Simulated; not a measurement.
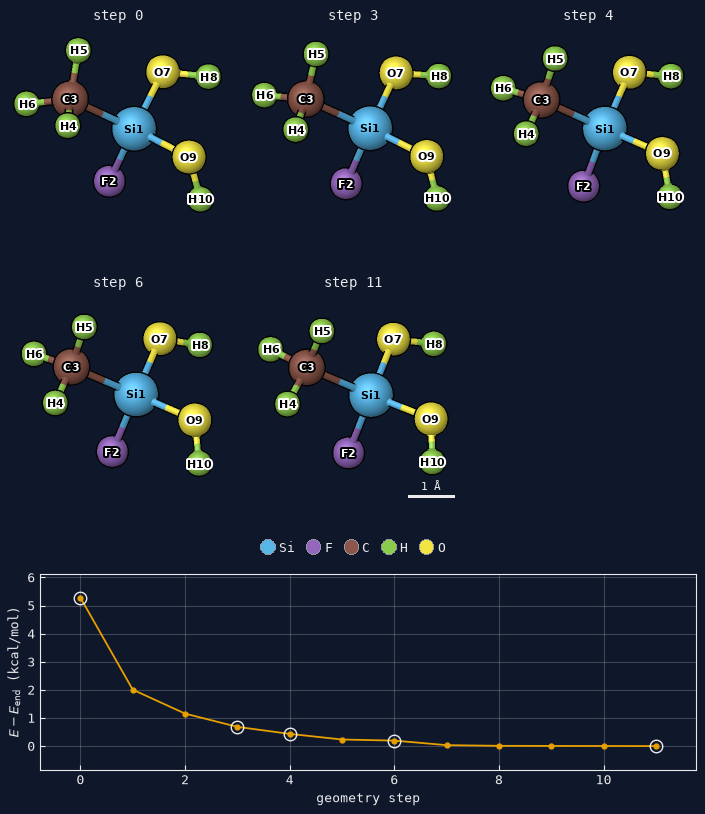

Frames of a relaxation of CH5FO2Si, marked on the history of the run. A ball-and-stick model, seen at a tilt.

The run prepares the start of a later molecular dynamics calculation, from a guessed geometry.

Method: RKS PBE0-D4/6-31G* in the program.

The input:
```yaml
crystal:
  periodic: [false, false, false]
  atoms:
    - { symbol: Si, position_ang: [0.0, 0.0, 0.0] }
    - { symbol: F, position_ang: [0.0, 0.0, 1.59] }
    - { symbol: C, position_ang: [1.7634, 0.0, -0.6227] }
    - { symbol: H, position_ang: [2.1111, -1.0463, -0.7509] }
    - { symbol: H, position_ang: [1.8119, 0.5276, -1.5981] }
    - { symbol: H, position_ang: [2.4154, 0.5187, 0.1108] }
    - { symbol: O, position_ang: [-0.7913, 1.3709, -0.5594] }
    - { symbol: H, position_ang: [-1.7491, 1.1401, -0.7818] }
    - { symbol: O, position_ang: [-0.7913, -1.3709, -0.5594] }
    - { symbol: H, position_ang: [-1.2459, -1.8365, 0.2129] }
basis:
  gaussian: { orbitals: "6-31G*" }
hamiltonian:
  xc: pbe0
  dispersion: d4
relax:
  f_tol: 0.02
  max_steps: 40
```

Run as
```bash
dft run input.yaml --threads 1 --pin off --max-ram 2048MiB --backend cpu --events-out ev --progress --plain --runs-dir out
```

Q: What happens along the run?

A: Over 11 geometry steps the energy falls by 5.28 kcal/mol. Largest force component: 2.1 eV/Å at the start, 0.0022 eV/Å at the end. The atom that moves furthest after the best rigid fit is H5 (0.55 Å). By element the largest moves are H 0.55 Å, O 0.23 Å, F 0.17 Å, Si 0.05 Å, C 0.05 Å. Some distances before and after: O7–H8 1.010 → 0.965 Å, Si1–O7 1.679 → 1.640 Å, Si1–O9 1.679 → 1.652 Å, Si1–F2 1.590 → 1.613 Å. Among the angles between lasting bonds that change: Si1–O9–H10 109.5° → 115.7°, C3–Si1–O9 109.5° → 115.1°, Si1–O7–H8 109.5° → 114.9°. Among other motions, groups turn about Si1–O9 by about 35°, Si1–C3 by about 35°. From step 0 to 3: H atoms move most (0.21 Å), energy −4.59 kcal/mol. From step 3 to 4: H5 moves most (0.19 Å), energy −0.25 kcal/mol. From step 4 to 6: H4 moves most (0.09 Å), energy −0.24 kcal/mol. From step 6 to 11: H10 moves most (0.13 Å), energy −0.20 kcal/mol.

The PBE0-D4/6-31G* relaxation behind this (10 atoms in its input) took 64 s of wall time on one thread of Arm Neoverse V1, with a peak memory of 0.18 GiB. The host was shared, so the time is rough. The program was a development build.
